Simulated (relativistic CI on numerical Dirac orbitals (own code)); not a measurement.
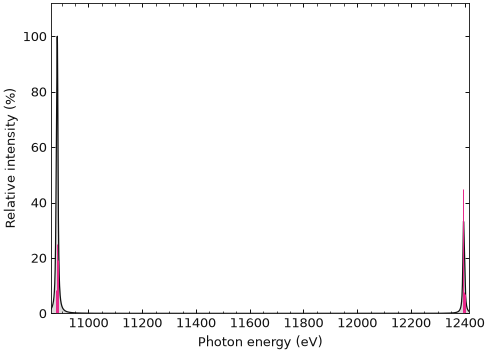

Computed core-level spectrum (absorption) of an ion of charge +7 in a field of Oh symmetry with 10Dq = 22,550 cm⁻¹. Sticks are the strongest transitions, on a scale of their own. Multiplet model: relativistic Dirac–Coulomb–Breit theory, one configuration a step, Slater integrals scaled by 0.8, 300 K, Voigt broadening (Lorentzian 5 eV, Gaussian 1 eV full widths), computed with a radial Dirac CI code.

**Identify the element and the shell or line.**

L₂,₃ X-ray absorption of Os VIII (Os⁷⁺), initial configuration [Xe] 4f¹⁴ 5d. The main maxima lie at 10883.8 eV (100) and 12395.7 eV (33), heights in % of the largest; the centroid is at 11266.4 eV. The lower edge holds 0.75 of the intensity (branching ratio, edges parted at 11643 eV), and the core spin-orbit splitting of the orbitals is 1550 eV. The ground state has S = 0.50.

Note: free-ion energies, so absolute edge positions are off by a few eV from solids.
